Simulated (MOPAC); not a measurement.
**PM6-D3H4 run of C2H8GeO (SMILES C[O][GeH2][CH3])**

Aim: the vertical ionisation energy of C2H8GeO at PM6-D3H4, from 2 runs. 

The calculation is run with MOPAC 23.2.5.

## Step 1: Starting point

The species is C2H8GeO (12 atoms), typed as a singlet with charge 0. As SMILES, `C[O][GeH2][CH3]`. The shape was relaxed beforehand at PM6-D3H4.

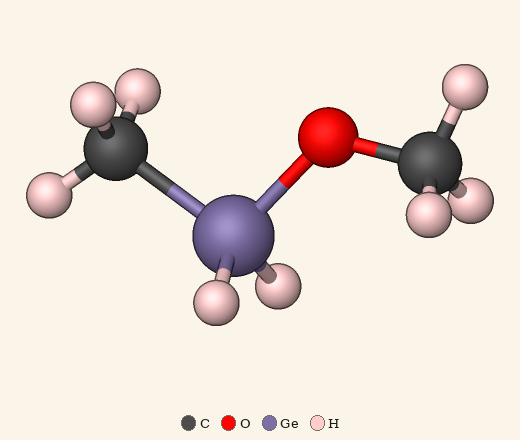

Viewed from a chosen angle; carbon dark grey, oxygen red, germanium purple, hydrogen pink.

## Step 2: Vibrational wavenumbers at PM6-D3H4

Contents of job.mop:

```
PM6-D3H4 FORCE THERMO AUX(PRECISION=9) THREADS=1
job C2H8GeO

C 0.278939 1 2.156197 1 0.201073 1
O 0.615091 1 0.791821 1 0.136436 1
Ge -0.655503 1 -0.507983 1 -0.134284 1
C 0.451421 1 -2.090529 1 -0.067019 1
H 1.269588 1 2.644553 1 0.374100 1
H -0.408636 1 2.341201 1 1.055993 1
H -0.162630 1 2.487273 1 -0.765010 1
H -1.599919 1 -0.409070 1 1.037668 1
H -1.215500 1 -0.248822 1 -1.510610 1
H 0.978433 1 -2.133361 1 0.912502 1
H -0.157725 1 -3.007002 1 -0.199308 1
H 1.223239 1 -2.038949 1 -0.867223 1
```

The run is started by

```sh
$ mopac job.mop
```

job.out (excerpt; [...] marks lines left out):

```text
MOPAC v23.2.5
PM6-D3H4 CALCULATION RESULTS
[...]
           Empirical Formula: C2 H8 O Ge  =    12 atoms
      MOLECULAR POINT GROUP   :   Cs
[...]
 DIPOLE           X         Y         Z       TOTAL
[... 97 lines left out ...]
         DOES NOT INCLUDE THE  2 IMAGINARY FREQUENCIES
[... 97 lines left out ...]
 TRANSITION DIPOLE   0.4228         C  1 -- H  7         +14.9% (-99.9%)     85.1%
[...]
 FREQUENCY          2847.02         C  4 -- H 11         +33.6% ( 54.4%)     97.9%
[...]
   TEMP. (K)   PARTITION FUNCTION   H.O.F.    ENTHALPY  HEAT CAPACITY ENTROPY
                                   KCAL/MOL   CAL/MOLE    CAL/K/MOL  CAL/K/MOL
 298.00  VIB.     0.2835D+03                  2870.0841    18.0628    20.8531
         ROT.     0.1017D+06                   888.2803     2.9808    25.8924
         INT.     0.2882D+08                  3758.3644    21.0436    46.7455
[... 127 lines of this table left out ...]
         TOT.                      -28.870    8182.9399    31.6078    95.4777
[...]
           FORCE CONSTANT IN CARTESIAN COORDINATES (Millidynes/A)
    ATOM   CHEMICAL       X               Y               Z
   NUMBER   SYMBOL  FORCE CONSTANT  FORCE CONSTANT  FORCE CONSTANT
      1       C        6.821060        6.140959        5.990120
      2       O        7.061067        2.704267        0.619105
      3      Ge        4.265960        4.222561        4.894462
[... 8 lines of this table left out ...]
     12       H        0.671413        1.816335        2.879584
[...]
 * JOB ENDED NORMALLY *
[...]
```

Run time: 0.26 s. Hardware: 1 thread of Arm Neoverse N1, shared host.

## Step 3: The doublet cation: the energy at PM6-D3H4

Contents of run.mop:

```
PM6-D3H4 1SCF DOUBLET CHARGE=1 DISP AUX(PRECISION=6) T=10M THREADS=1
PM6-D3H4 energy

C 0.278939 1 2.156197 1 0.201073 1
O 0.615091 1 0.791821 1 0.136436 1
Ge -0.655503 1 -0.507983 1 -0.134284 1
C 0.451421 1 -2.090529 1 -0.067019 1
H 1.269588 1 2.644553 1 0.374100 1
H -0.408636 1 2.341201 1 1.055993 1
H -0.162630 1 2.487273 1 -0.765010 1
H -1.599919 1 -0.409070 1 1.037668 1
H -1.215500 1 -0.248822 1 -1.510610 1
H 0.978433 1 -2.133361 1 0.912502 1
H -0.157725 1 -3.007002 1 -0.199308 1
H 1.223239 1 -2.038949 1 -0.867223 1
```

The run is started by

```sh
$ mopac run.mop
```

run.out (excerpt; [...] marks lines left out):

```text
MOPAC v23.2.5
PM6-D3H4 CALCULATION RESULTS
[...]
           Empirical Formula: C2 H8 O Ge  =    12 atoms
      MOLECULAR POINT GROUP   :   Cs
[...]
     SCF FIELD WAS ACHIEVED
[...]
                              SUM =        175.72208 KCAL/MOL = FINAL HEAT OF FORMATION
          TOTAL ENERGY            =       -716.27960 EV
          ELECTRONIC ENERGY       =      -2323.96989 EV
          CORE-CORE REPULSION     =       1607.69028 EV
          COSMO AREA              =        126.51 SQUARE ANGSTROMS
          COSMO VOLUME            =        114.83 CUBIC ANGSTROMS
          IONIZATION POTENTIAL    =         15.743299 EV
          ALPHA SOMO LUMO (EV)    =        -15.831 -5.963
          BETA  SOMO LUMO (EV)    =        -15.743 -8.432
          NO. OF ALPHA ELECTRONS  =         13
          NO. OF BETA  ELECTRONS  =         12
          MOLECULAR WEIGHT        =        120.6746         POINT GROUP:  Cs
[...]
                             CARTESIAN COORDINATES
   1    C        0.278939000     2.156197000     0.201073000
   2    O        0.615091000     0.791821000     0.136436000
   3   Ge       -0.655503000    -0.507983000    -0.134284000
[... 8 lines of this table left out ...]
  12    H        1.223239000    -2.038949000    -0.867223000
           Empirical Formula: C2 H8 O Ge  =    12 atoms
      MOLECULAR POINT GROUP   :   Cs
[...]
              NET ATOMIC CHARGES AND DIPOLE CONTRIBUTIONS
  ATOM NO.   TYPE          CHARGE      No. of ELECS.   s-Pop       p-Pop
    1          C          -0.296221        4.2962     1.13187     3.16436
    2          O          -0.043750        6.0437     1.84442     4.19933
    3         Ge           0.539462        3.4605     1.20080     2.25974
[... 8 lines of this table left out ...]
   12          H           0.205656        0.7943     0.79434
 DIPOLE           X         Y         Z       TOTAL
 POINT-CHG.    -0.802     3.936     0.171     4.020
 HYBRID         0.406    -0.010     0.056     0.410
 SUM           -0.396     3.925     0.228     3.952
[...]
                    (S**2)  =    0.771375
[...]
 * JOB ENDED NORMALLY *
[...]
```

It took 0.06 s on 1 thread of Arm Neoverse N1, shared host.

## Step 4: Outcome

Level: PM6-D3H4.

```
                                          quantity                  value
                run 2, PM6-D3H4: heat of formation         -31.8 kcal/mol
       run 2, PM6-D3H4: lowest harmonic wavenumber  127i cm⁻¹ (imaginary)
      run 2, PM6-D3H4: highest harmonic wavenumber              2847 cm⁻¹
                      doublet cation: total energy           -26.32279 Eh
doublet cation: HOMO energy (highest over α and β)              -15.74 eV
 doublet cation: LUMO energy (lowest over α and β)               -8.43 eV
                 doublet cation: dispersion energy           -3.83 kJ/mol
                 doublet cation: heat of formation         175.7 kcal/mol
                              doublet cation: ⟨S²⟩                  0.771
vertical ionisation energy (to the doublet cation)               9.000 eV
```

**Reading.** Removing an electron at fixed nuclei costs 9.00 eV (208 kcal/mol). 2 modes are imaginary (lowest 127i cm⁻¹): a higher-order saddle point.
